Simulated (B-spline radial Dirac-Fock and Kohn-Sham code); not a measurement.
Radon (Z = 86). The calculation used a Dirac–Hartree–Slater potential of the neutral atom, no hole, surface-current nucleus (a B-spline radial atomic code).

What should this plot look like? L3-subshell internal conversion coefficients against transition energy, at the marked points and joined by straight lines (also across edges).

E1 goes from 2.80 at 20.0 keV to 3.43 × 10⁻⁶ at 2110 keV; M1 goes from 1.76 at 20.0 keV to 3.36 × 10⁻⁶ at 2110 keV; E2 goes from 7960 at 20.0 keV to 6.38 × 10⁻⁶ at 2110 keV; M2 goes from 17100 at 20.0 keV to 7.39 × 10⁻⁶ at 2110 keV.

The result:

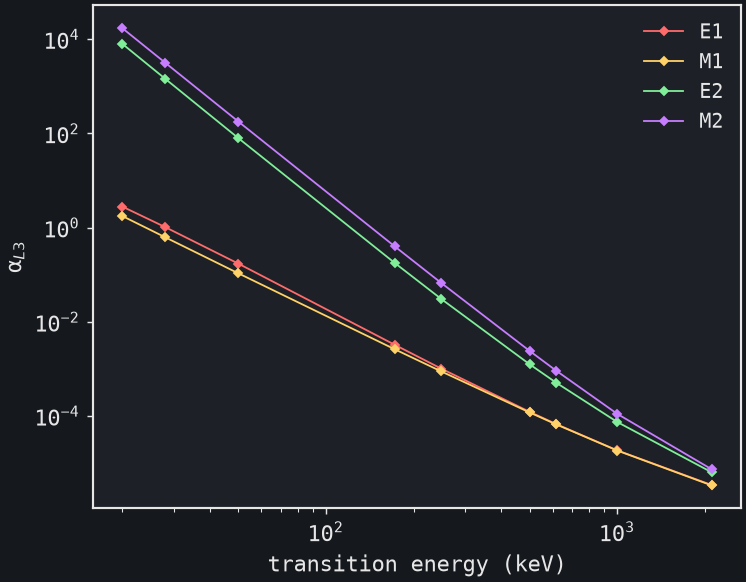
